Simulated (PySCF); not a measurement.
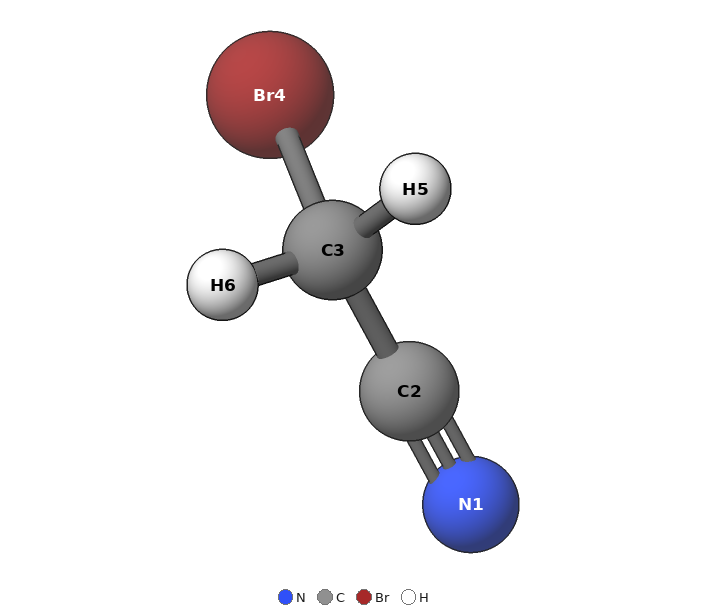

The computed structure is the end point of a PBE0-D3(BJ)/def2-SVP optimisation. No frequency run is at hand to confirm it as a minimum. Electric field gradients from the ground-state density, PBE0/pcSseg-1 in acetonitrile (IEF-PCM) (PySCF 2.14.0), non-relativistic apart from any core potentials.

Give the largest field-gradient component, the quadrupole coupling constant and the asymmetry for 14N at N1 (Q = 20.44 mb), 79Br at Br4 (Q = 313 mb), 2H at H5 (Q = 2.86 mb).

```json
{"atom": "N1", "V_zz (a.u.)": "−0.880", "e²qQ/h (MHz)": "−4.23", "η": "0.12"}
{"atom": "Br4", "V_zz (a.u.)": "8.682", "e²qQ/h (MHz)": "638.5", "η": "0.03"}
{"atom": "H5", "V_zz (a.u.)": "0.277", "e²qQ/h (MHz)": "0.186", "η": "0.05"}
```

Time and hardware: the PBE0/pcSseg-1 NMR shielding run behind this (6 atoms in its input) took 4.6 s on one thread (processor not recorded).
